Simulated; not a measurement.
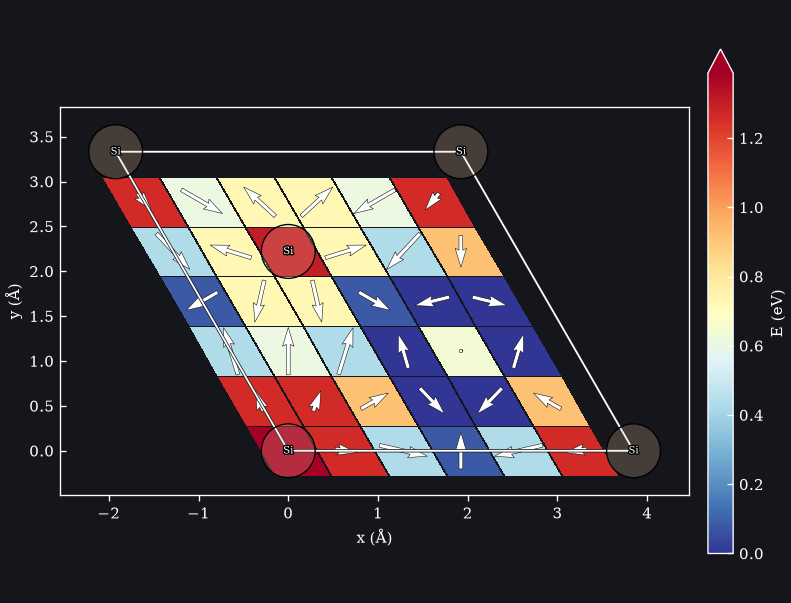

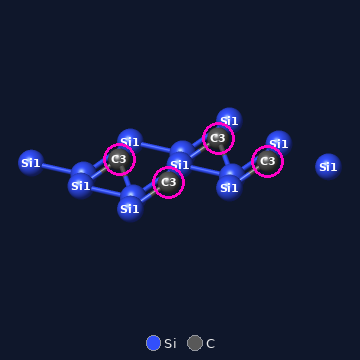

Energy landscape of C on a two-dimensional sheet of Si of the honeycomb type (2 atoms of substrate and one adsorbate in a 1 × 1 cell). C is moved over the surface cell; relaxed at each place: the height of the adsorbate's atoms; substrate rigid; the origin of the map has the adsorbate above Si1. Places are given modulo a cell vector. The map is drawn in real space over the plane of the surface. Grid: 6 × 6 points; 10 points were computed and 26 follow by symmetry. All energies are given in eV relative to the lowest grid point. At some places the adsorbate sinks to or below the level of the top layer. The magnetic moment jumps between some neighbouring points. With one adsorbate in each 1 × 1 cell, its nearest image is 3.8 Å away, so neighbouring adsorbates interact. Level of theory: DFT PBE+D3(BJ), scalar-relativistic, plane waves, PAW. Settings: cutoff 420 eV, k-mesh 9×9×1, gaussian smearing 0.1 eV, spin-polarised.

In the figure: one coloured cell a grid point, arrows along the force (downhill), their lengths compressed, labelled circles for the atoms of the top layer, the outline of one cell of the plane, one colour for all values above the top of the scale. The second picture is the structure at the lowest point; rings mark the moved atoms.

**Summarise what can be read from the map.**

The lowest grid point is at (3/6, 1/6) of the cell vectors [nearest 1 Si at 1.77 Å]. The highest grid point, the top site over a surface Si atom, (0/6, 0/6) of the cell vectors, lies 1.39 eV above the lowest. At the lowest point the adsorbate has 1 Si at 1.77 Å as nearest neighbours, at the highest 1 Si at 1.84 Å. Its relaxed height above the top atom is 0.52 Å at the lowest and 1.84 Å at the highest point.

Each point was launched as `dft run input.yaml --threads 1 --pin off --max-ram 3072MiB --backend cpu --events-out ev --progress --plain --runs-dir out`. The whole map (10 points run) took 12 min on 1 thread of Intel(R) Xeon(R) Platinum 8488C (Sapphire Rapids), on a shared host.

PAW datasets: the set soft_1.
